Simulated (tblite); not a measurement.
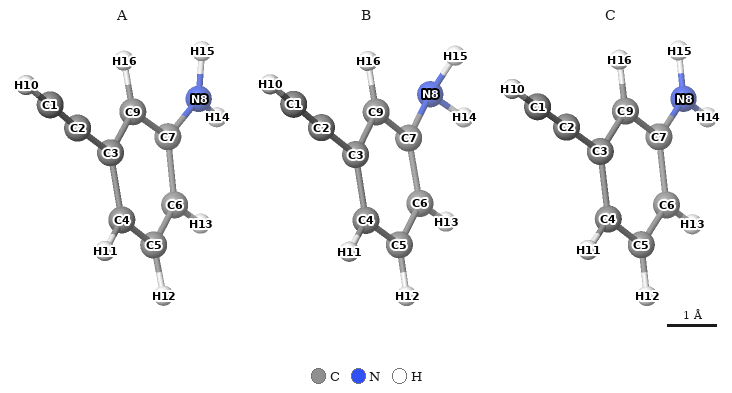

3 geometries from one relaxation of C8H7N (charge +1, multiplicity 2), in shuffled order. The picture is a ball-and-stick view, seen from a free direction.

Theory: GFN2-xTB geometry optimisation, gas phase in tblite 0.8.0. 

Question: Order the frames from highest to lowest energy.

Answer: B, A, C. They are steps 0, 10, 49, at +0.683 eV, +0.063 eV relative to the last. After 49 geometry steps the energy has fallen by 0.683 eV. The largest move after the best rigid fit is that of H15, 0.52 Å. Largest moves by element: H 0.52 Å, N 0.25 Å, C 0.14 Å. Near-neighbour distances that change, for instance: C7–N8 1.434 → 1.333 Å, C6–C7 1.384 → 1.433 Å, N8–H14 1.056 → 1.010 Å, C2–C3 1.440 → 1.409 Å. Bond angles that change, for instance: H14–N8–H15 106.0° → 118.1°, C7–N8–H14 109.7° → 121.0°, C2–C3–C9 116.9° → 121.2°.

Time and hardware: the GFN2-xTB geometry optimisation behind this (16 atoms in its input) needed 0.28 s of wall time on one thread of Arm Neoverse V2, with a peak memory of 0.18 GiB. The host was shared with other jobs, which can slow a run.
